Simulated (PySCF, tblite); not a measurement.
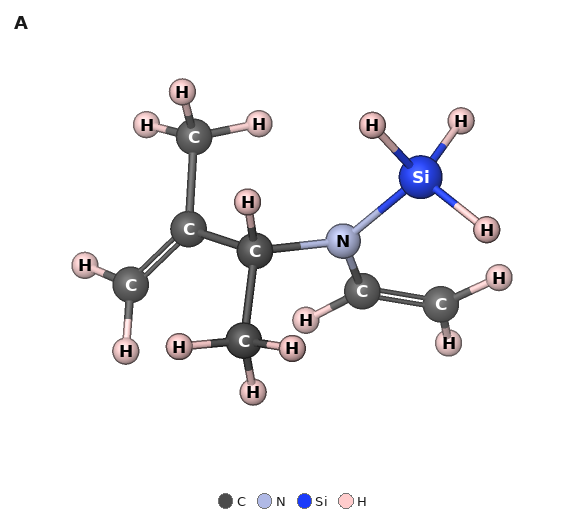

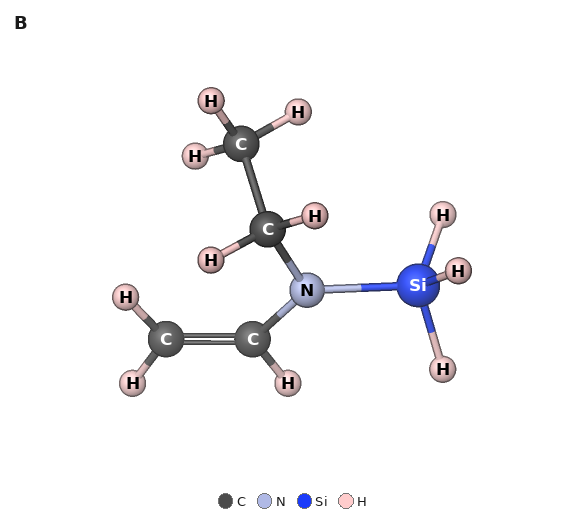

Two related species, optimised with GFN2-xTB; properties computed with PySCF 2.14.0. Both: charge 0, singlet.

### Identify both.

A is C7H15NSi (C=CN([SiH3])[C@H](C)C(=C)C), B is C4H11NSi (C=CN([SiH3])CC).

Compare them. With PBE0/pcSseg-1: dipole moment (D), HOMO–LUMO gap (eV), HOMO energy (Kohn–Sham orbital) (eV), shielding of Si (ppm), Hirshfeld charge of Si (e), IAO charge of Si (e). With GFN2-xTB: mean Si–H length (Å), mean Si–N length (Å).

```csv
quantity,A,B
dipole moment (D),1.28,1.00
HOMO–LUMO gap (eV),6.02,6.42
HOMO energy (Kohn–Sham orbital) (eV),−5.92,−5.92
shielding of Si (ppm),400.4,393.6
Hirshfeld charge of Si (e),0.35,0.36
IAO charge of Si (e),0.73,0.75
mean Si–H length (Å),1.465,1.465
mean Si–N length (Å),1.731,1.733
```

Each is one conformer, and GFN2-xTB frequency runs at these geometries show minima.

The geometry is semi-empirical. Around Si such bond lengths and angles can be off by a tenth of an ångström or more and by several degrees, and values that hang on the shape move with them.

Wall times with 17 to 24 atoms in the input: PBE0/pcSseg-1 NMR shielding in PySCF (2 runs), 26 to 97 s each. They ran on one thread of Arm Neoverse V1. The hosts were shared with other jobs.
